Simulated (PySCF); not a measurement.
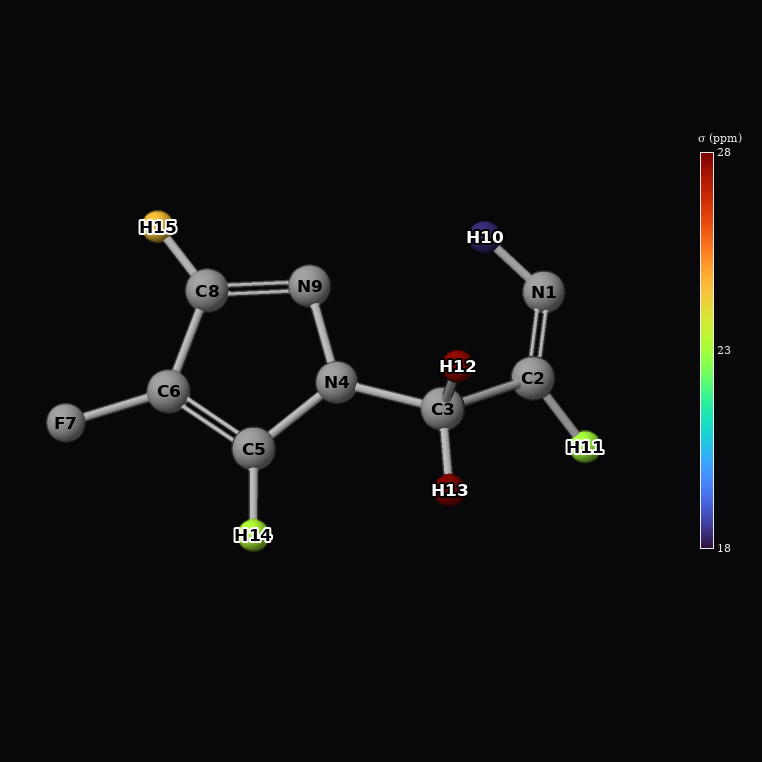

Atoms are coloured by their isotropic NMR shieldings (H only, the others grey). Geometry: a frame of a GFN2-xTB molecular-dynamics simulation, not a minimum. Level of theory: GIAO PBE0/pcSseg-1 NMR shielding, non-relativistic, gas phase (PySCF 2.14.0).

Which H atom is the most shielded (lowest chemical shift)?

H13 (27.86 ppm).

Which H atom is the least shielded (highest chemical shift)?

H10 (18.38 ppm).

How wide is the range of H shifts?

9.48 ppm.

Give the isotropic NMR shieldings of the H atoms atom by atom.

```csv
atom,σ (ppm)
H10,18.38
H11,23.00
H12,27.69
H13,27.86
H14,23.18
H15,24.57
```

The PBE0/pcSseg-1 NMR shielding run behind this (15 atoms in its input) took 55 s (wall time) on one thread (processor not recorded).
